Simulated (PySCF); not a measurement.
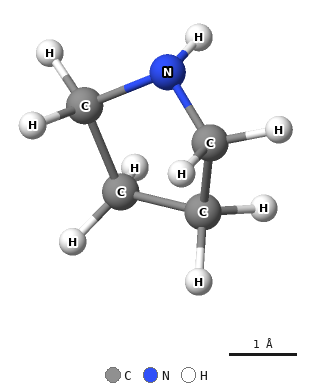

Starting structure of C4H9N. The picture is a ball-and-stick view, seen at a tilt.

The start comes from MMFF94s. Its atoms were then displaced at random by about 0.03 Å.

All numbers below come from PBE0-D3(BJ)/def2-SVP geometry optimisation, gas phase (PySCF).

```xyz
14

C    -0.1659   -1.1966    0.1401
C     1.0732   -0.3718    0.0661
C     0.6366    1.1017    0.0235
N    -0.5678    1.1261   -0.4958
C    -1.3114   -0.0679    0.1013
H    -0.3335   -1.7471   -0.7634
H    -0.2624   -1.7640    1.0154
H     1.6837   -0.6124   -0.8532
H     1.7242   -0.5733    0.9884
H     0.6915    1.5193    1.0930
H     1.3499    1.7002   -0.5367
H    -0.6017    0.9656   -1.4729
H    -2.2833   -0.3275   -0.4426
H    -1.6525    0.2038    1.1801
```

> Predict the outcome.

The energy falls by 21.4 kcal/mol in 6 geometry steps. The atom that moves furthest after the best rigid fit is H6 (0.13 Å). By element the largest moves are H 0.13 Å, N 0.11 Å, C 0.07 Å. Some distances before and after: C3–N4 1.312 → 1.453 Å, N4–C5 1.528 → 1.454 Å, C1–C5 1.609 → 1.547 Å, C5–H14 1.164 → 1.104 Å. Bond angles that change, for instance: C5–C1–H6 103.2° → 111.1°, H6–C1–H7 114.3° → 106.7°, C3–N4–H12 114.8° → 108.9°. The run took 27 s on 1 thread of AMD EPYC 7B13, with other jobs on the host.

The structure at the end:

```xyz
14

C    -0.2196   -1.1535    0.1545
C     1.1139   -0.3804    0.0695
C     0.6822    1.1004    0.0605
N    -0.6699    1.1380   -0.4698
C    -1.2995   -0.0475    0.0904
H    -0.3227   -1.8570   -0.6861
H    -0.3016   -1.7491    1.0766
H     1.6486   -0.6272   -0.8614
H     1.7971   -0.6149    0.8997
H     0.6659    1.4935    1.0928
H     1.3538    1.7518   -0.5185
H    -0.6295    1.0442   -1.4838
H    -2.1883   -0.3327   -0.4914
H    -1.6499    0.1906    1.1102
```

After the run, drawn alike:

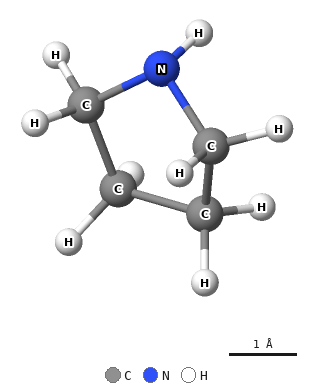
